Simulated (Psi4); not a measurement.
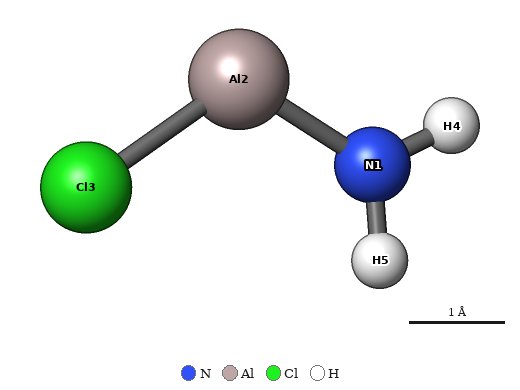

Figure 1. The structure (ball-and-stick view, seen at a tilt; atoms are numbered from 1 in the order of the input). Sticks mark near contacts.

# Single-point calculation, with input and output: AlNH2Cl (part 1 of 2)

- system: AlNH2Cl, multiplicity 2, SMILES [NH2][Al][Cl]
- method: HF/CBS, UHF (Psi4 1.11)

The geometry comes from this level: PBE0-D4/def2-TZVP.

**Input file (job.inp)**
```
memory 1600 MB

molecule {
  0 2
  N     -0.549400     0.461700    -0.232000
  Al     0.402600    -0.291600     1.049100
  Cl     1.907000    -1.649700     0.440800
  H     -1.293600     1.123300    -0.083500
  H     -0.416600     0.282700    -1.215900
  units angstrom
  no_reorient
  no_com
}

set reference uhf
set scf_type df
set freeze_core true
set scf_initial_accelerator none

E, wfn = energy("scf/aug-cc-pv[dt]z", return_wfn=True)
print_variables()
```

Machine: 1 thread of Intel Xeon (Granite Rapids), 64 GiB of memory available, shared host.

Command:
```bash
psi4 job.inp job.out -n 1
```

**The program's output**
```
Psi4 1.11 release

  //>>>>>>>>>>>>>>>>>>>>>>>>>>>>>>>>>>>//
  //          CBS Computations         //
  //<<<<<<<<<<<<<<<<<<<<<<<<<<<<<<<<<<<//

    -----------------------------------------------------------------------
                               Psi4 1.11 release

    h
    h
    h

    -----------------------------------------------------------------------

    Memory:     1.5 GiB
    Threads:    1
                ecpint, einsums, f̶o̶r̶t̶e̶, gauxc, gcp, g̶d̶m̶a̶, geometric, g̶p̶u̶_̶d̶f̶c̶c̶,
                i̶n̶t̶e̶g̶r̶a̶t̶o̶r̶x̶x̶, i̶p̶i̶, libefp, m̶d̶i̶, m̶p̶2̶d̶, m̶r̶c̶c̶, ooo,
                o̶p̶e̶n̶f̶e̶r̶m̶i̶o̶n̶p̶s̶i̶4̶, pcmsolver, p̶s̶i̶4̶f̶o̶c̶k̶c̶i̶, p̶s̶i̶x̶a̶s̶,
                p̶y̶e̶i̶n̶s̶u̶m̶s̶, r̶e̶s̶p̶, s̶i̶m̶i̶n̶t̶, s̶n̶s̶m̶p̶2̶,
                v̶2̶r̶d̶m̶_̶c̶a̶s̶s̶c̶f̶

   => Loading Basis Set <=

    Name: AUG-CC-PVTZ
    Role: ORBITAL
    Keyword: BASIS

         ---------------------------------------------------------
                                   SCF
                              UHF Reference
                        1 Threads,   1525 MiB Core
         ---------------------------------------------------------

  ==> Geometry <==

    Molecular point group: c1
    Full point group: C1

    Geometry (in Bohr), charge = 0, multiplicity = 2:

       Center              X                  Y                   Z               Mass
    ------------   -----------------  -----------------  -----------------  -----------------
         N           -1.038215533327     0.872486552124    -0.438416461106    14.003074004430
         AL           0.760803738109    -0.551044138184     1.982511678218    26.981538530000
         CL           3.603707721248    -3.117481189168     0.832991276102    34.968852682000
         H           -2.444549715892     2.122729356727    -0.157792131476     1.007825032230
         H           -0.787259903866     0.534225575667    -2.297717995944     1.007825032230

  Running in c1 symmetry.

  Rotational constants: A =      0.69567  B =      0.06638  C =      0.06060 [cm^-1]
  Rotational constants: A =  20855.58596  B =   1990.15011  C =   1816.78978 [MHz]
  Nuclear repulsion =  119.524169334353630

  Charge       = 0
  Multiplicity = 2
  Electrons    = 39
  Nalpha       = 20
  Nbeta        = 19

  ==> Algorithm <==

  SCF Algorithm Type is DF.
  DIIS enabled.
  MOM disabled.
  Fractional occupation disabled.
  Guess Type is SAD.
  Energy threshold   = 1.00e-06
  Density threshold  = 1.00e-06
  Integral threshold = 1.00e-12

  ==> Primary Basis <==

  Basis Set: AUG-CC-PVTZ
    Blend: AUG-CC-PVTZ
    Number of shells: 64
    Number of basis functions: 192
    Number of Cartesian functions: 223
    Spherical Harmonics?: true
    Max angular momentum: 3

   => Loading Basis Set <=

    Name: (AUG-CC-PVTZ AUX)
    Role: JKFIT
    Keyword: DF_BASIS_SCF

  ==> Integral Setup <==

  DFHelper Memory: AOs need 0.143 GiB; user supplied 1.118 GiB.
  SCF_SUBTYPE=INCORE selected. In-core MEM_DF algorithm will be used.
  Using in-core AOs.

  ==> MemDFJK: Density-Fitted J/K Matrices <==

    J tasked:                   Yes
    K tasked:                   Yes
    wK tasked:                   No
    Memory [MiB]:              1144
    Algorithm:                 Core
    Schwarz Cutoff:           1E-12
    Mask sparsity (%):       0.4232
    Fitting Condition:        1E-10

   => Auxiliary Basis Set <=

  Basis Set: (AUG-CC-PVTZ AUX)
    Blend: AUG-CC-PVTZ-JKFIT
    Number of shells: 142
    Number of basis functions: 488
    Number of Cartesian functions: 601
    Spherical Harmonics?: true
    Max angular momentum: 4

  Minimum eigenvalue in the overlap matrix is 8.3082463203E-05.
  Reciprocal condition number of the overlap matrix is 9.1087177346E-06.
    Using symmetric orthogonalization.

  ==> Pre-Iterations <==

  SCF Guess: Superposition of Atomic Densities via on-the-fly atomic UHF (no occupation information).

   -------------------------
    Irrep   Nso     Nmo
   -------------------------
     A        192     192
   -------------------------
    Total     192     192
   -------------------------

  ==> Iterations <==

                           Total Energy        Delta E     RMS |[F,P]|

   @DF-UHF iter SAD:  -756.30945385659561   -7.56309e+02   0.00000e+00
   @DF-UHF iter   1:  -757.01451891158172   -7.05065e-01   3.05639e-03 DIIS
   @DF-UHF iter   2:  -757.11590359051490   -1.01385e-01   1.92777e-03 DIIS
   @DF-UHF iter   3:  -757.17295082277258   -5.70472e-02   1.93736e-04 DIIS
   @DF-UHF iter   4:  -757.17466885296403   -1.71803e-03   7.05959e-05 DIIS
   @DF-UHF iter   5:  -757.17492761293738   -2.58760e-04   2.04948e-05 DIIS
   @DF-UHF iter   6:  -757.17496550181500   -3.78889e-05   7.07521e-06 DIIS
   @DF-UHF iter   7:  -757.17497003659503   -4.53478e-06   2.59150e-06 DIIS
   @DF-UHF iter   8:  -757.17497058020979   -5.43615e-07   8.86432e-07 DIIS
  Energy and wave function converged.

  ==> Post-Iterations <==

   @Spin Contamination Metric:   2.801135854E-03
   @S^2 Expected:                7.500000000E-01
   @S^2 Observed:                7.528011359E-01
   @S   Expected:                5.000000000E-01
   @S   Observed:                5.000000000E-01

    Orbital Energies [Eh]
    ---------------------

    Alpha Occupied:

       1A   -104.811551     2A    -58.510414     3A    -15.539112
       4A    -10.537953     5A     -8.005584     6A     -8.003209
       7A     -8.003117     8A     -4.924033     9A     -3.239289
      10A     -3.235380    11A     -3.234169    12A     -1.122762
      13A     -1.070008    14A     -0.653495    15A     -0.615152
      16A     -0.525333    17A     -0.463264    18A     -0.461900
      19A     -0.410167    20A     -0.326150

    Alpha Virtual:

      21A      0.026646    22A      0.028259    23A      0.031374
      24A      0.039147    25A      0.061795    26A      0.064811
      27A      0.069247    28A      0.091803    29A      0.103364
      30A      0.118778    31A      0.120364    32A      0.124108
      33A      0.143519    34A      0.150700    35A      0.155017
      36A      0.159680    37A      0.167798    38A      0.179033
      39A      0.180625    40A      0.192819    41A      0.239615
      42A      0.252160    43A      0.264742    44A      0.268434
      45A      0.289189    46A      0.303404    47A      0.324534
      48A      0.325713    49A      0.333414    50A      0.336216
      51A      0.338182    52A      0.366907    53A      0.377658
      54A      0.384301    55A      0.386741    56A      0.390550
      57A      0.413712    58A      0.419869    59A      0.431474
      60A      0.448739    61A      0.452678    62A      0.460913
      63A      0.470651    64A      0.487729    65A      0.516940
      66A      0.519277    67A      0.534326    68A      0.550568
      69A      0.575682    70A      0.587722    71A      0.642047
      72A      0.646484    73A      0.684822    74A      0.693222
      75A      0.768120    76A      0.789999    77A      0.811149
      78A      0.864420    79A      0.879373    80A      0.880520
      81A      0.886680    82A      0.903301    83A      0.922837
      84A      0.932692    85A      0.935629    86A      0.944763
      87A      0.959598    88A      0.959955    89A      0.971532
      90A      1.001181    91A      1.018954    92A      1.037727
      93A      1.042763    94A      1.062894    95A      1.078179
      96A      1.095997    97A      1.111142    98A      1.121661
      99A      1.125426   100A      1.136594   101A      1.146299
     102A      1.153264   103A      1.203940   104A      1.214622
     105A      1.233031   106A      1.247102   107A      1.249686
     108A      1.286137   109A      1.289698   110A      1.302667
     111A      1.321531   112A      1.374638   113A      1.414198
     114A      1.429176   115A      1.456724   116A      1.500457
     117A      1.530873   118A      1.567252   119A      1.619392
     120A      1.673296   121A      1.686472   122A      1.761107
     123A      1.773353   124A      1.844946   125A      1.876567
     126A      1.917297   127A      1.989421   128A      2.007719
     129A      2.129908   130A      2.157859   131A      2.176155
     132A      2.255770   133A      2.283446   134A      2.325953
     135A      2.435077   136A      2.456324   137A      2.550315
     138A      2.591796   139A      2.602491   140A      2.625565
     141A      2.641311   142A      2.715523   143A      2.727561
     144A      2.771481   145A      2.863547   146A      2.928122
     147A      2.955389   148A      3.069652   149A      3.102842
     150A      3.121364   151A      3.178431   152A      3.207303
     153A      3.261570   154A      3.277703   155A      3.311801
     156A      3.542756   157A      3.684143   158A      3.788364
     159A      3.822739   160A      3.997225   161A      4.180899
     162A      4.209134   163A      4.218119   164A      4.358052
     165A      4.375839   166A      4.382577   167A      4.398515
     168A      4.482440   169A      4.593314   170A      4.711778
     171A      4.779443   172A      4.798283   173A      4.924968
     174A      5.091938   175A      5.153412   176A      5.226649
     177A      5.256679   178A      5.312974   179A      5.433202
     180A      5.438126   181A      5.456057   182A      5.796444
     183A      6.016590   184A      6.026043   185A      6.165487
     186A      6.180486   187A      6.404593   188A      6.481728
     189A      6.579255   190A      6.793059   191A      7.680636
     192A     16.208176

    Beta Occupied:

       1A   -104.810520     2A    -58.504924     3A    -15.536623
       4A    -10.536772     5A     -8.002742     6A     -8.002684
       7A     -8.001500     8A     -4.913595     9A     -3.231006
      10A     -3.230474    11A     -3.224615    12A     -1.117114
      13A     -1.061856    14A     -0.650614    15A     -0.592932
      16A     -0.507333    17A     -0.461917    18A     -0.455630
      19A     -0.411677

    Beta Virtual:

      20A      0.008006    21A      0.030067    22A      0.031858
      23A      0.035466    24A      0.053113    25A      0.062506
      26A      0.082594    27A      0.094653    28A      0.096021
      29A      0.112777    30A      0.120087    31A      0.130563
      32A      0.132354    33A      0.144720    34A      0.151999
      35A      0.156478    36A      0.161615    37A      0.168871
      38A      0.180594    39A      0.185801    40A      0.207262
      41A      0.252591    42A      0.261905    43A      0.267158
      44A      0.273958    45A      0.311358    46A      0.319643
      47A      0.335808    48A      0.339531    49A      0.344124
      50A      0.345704    51A      0.351805    52A      0.370484
      53A      0.383077    54A      0.393085    55A      0.393175
      56A      0.397480    57A      0.418123    58A      0.426930
      59A      0.439653    60A      0.453254    61A      0.456564
      62A      0.473008    63A      0.473043    64A      0.492264
      65A      0.519808    66A      0.524173    67A      0.537336
      68A      0.557403    69A      0.582508    70A      0.599109
      71A      0.648247    72A      0.656533    73A      0.690714
      74A      0.705992    75A      0.778312    76A      0.798105
      77A      0.814810    78A      0.868273    79A      0.882168
      80A      0.886963    81A      0.901139    82A      0.906230
      83A      0.925047    84A      0.939036    85A      0.940482
      86A      0.952580    87A      0.967212    88A      0.967915
      89A      0.988920    90A      1.014133    91A      1.025702
      92A      1.042928    93A      1.047386    94A      1.070604
      95A      1.081960    96A      1.102512    97A      1.116717
      98A      1.129627    99A      1.133895   100A      1.143185
     101A      1.148102   102A      1.160668   103A      1.210403
     104A      1.220293   105A      1.238884   106A      1.250932
     107A      1.255262   108A      1.291967   109A      1.294497
     110A      1.304605   111A      1.327257   112A      1.383722
     113A      1.414848   114A      1.436922   115A      1.460918
     116A      1.505533   117A      1.535949   118A      1.569739
     119A      1.623438   120A      1.676496   121A      1.694729
     122A      1.762986   123A      1.779363   124A      1.846111
     125A      1.880363   126A      1.920024   127A      1.992537
     128A      2.009815   129A      2.132714   130A      2.158991
     131A      2.181798   132A      2.258534   133A      2.286972
     134A      2.328284   135A      2.438789   136A      2.456764
     137A      2.555327   138A      2.593217   139A      2.603962
     140A      2.628854   141A      2.643847   142A      2.717850
     143A      2.732522   144A      2.774146   145A      2.866292
     146A      2.932465   147A      2.966432   148A      3.073424
     149A      3.103482   150A      3.122379   151A      3.180409
     152A      3.209454   153A      3.263831   154A      3.280967
     155A      3.315116   156A      3.547243   157A      3.685653
     158A      3.788404   159A      3.824009   160A      3.997691
     161A      4.182038   162A      4.209466   163A      4.223067
     164A      4.358505   165A      4.376276   166A      4.383532
     167A      4.399621   168A      4.483194   169A      4.594319
     170A      4.713636   171A      4.779739   172A      4.800993
     173A      4.925051   174A      5.092586   175A      5.154920
     176A      5.227952   177A      5.257410   178A      5.313690
     179A      5.436896   180A      5.440999   181A      5.458031
     182A      5.798430   183A      6.020162   184A      6.026807
     185A      6.165476   186A      6.181372   187A      6.405682
     188A      6.483681   189A      6.581164   190A      6.794076
     191A      7.681921   192A     16.209592

    Final Occupation by Irrep:
              A
    DOCC [    19 ]
    SOCC [     1 ]
    NA   [    20 ]
    NB   [    19 ]

  @DF-UHF Final Energy:  -757.17497058020979

   => Energetics <=

    Nuclear Repulsion Energy =            119.5241693343536298
    One-Electron Energy =               -1286.4517200078216774
    Two-Electron Energy =                 409.7525800932582456
    Total Energy =                       -757.1749705802096742
```

Run time: the Psi4 run behind this (5 atoms in its input) needed 6 s of wall time on one thread of Intel Xeon 6975P-C (Granite Rapids). The machine was shared with other jobs.
